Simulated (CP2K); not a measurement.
# Vinylpyrazine: bond lengths and angles

Vinylpyrazine (C₆H₆N₂), its geometry optimised with PBE in CP2K. Hydrogen atoms carry no label.

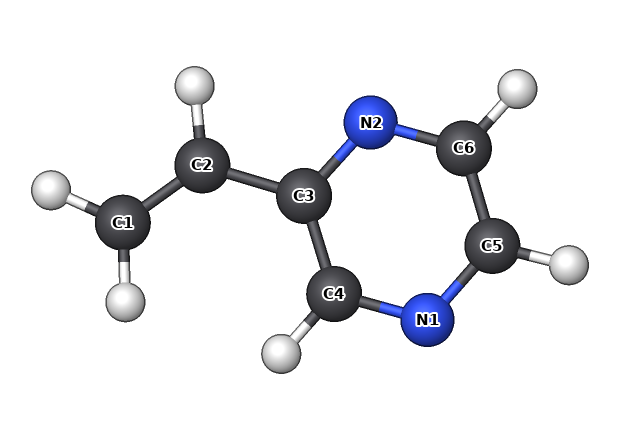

All atoms other than hydrogen lie in one plane, to within 0.01 Å. Among the bonds without hydrogen the shortest is a C–N bond with 1.339 Å, the longest a C–C bond with 1.469 Å. As a rule a carbon–carbon single bond measures about 1.54 Å, a double bond 1.34 Å and a triple bond 1.20 Å, so the lengths tell the bonds apart.

```
 bond  length (Å)
C1–C2       1.343
C2–C3       1.469
C3–C4       1.412
C3–N2       1.355
C4–N1       1.339
N1–C5       1.346
C5–C6       1.397
C6–N2       1.340
```

| angle | degrees |
| --- | --- |
| C1–C2–C3 | 127.7 |
| C2–C3–C4 | 124.3 |
| C2–C3–N2 | 115.5 |
| C4–C3–N2 | 120.1 |
| C3–C4–N1 | 123.1 |
| C4–N1–C5 | 115.8 |
| N1–C5–C6 | 121.9 |
| C5–C6–N2 | 122.4 |
| C3–N2–C6 | 116.7 |

Measured cost: 3 min on 2 threads of Arm Neoverse V2, shared host (CP2K, relaxation, PBE, C6H6N2, 14 atoms, basis TZV2P-MOLOPT).
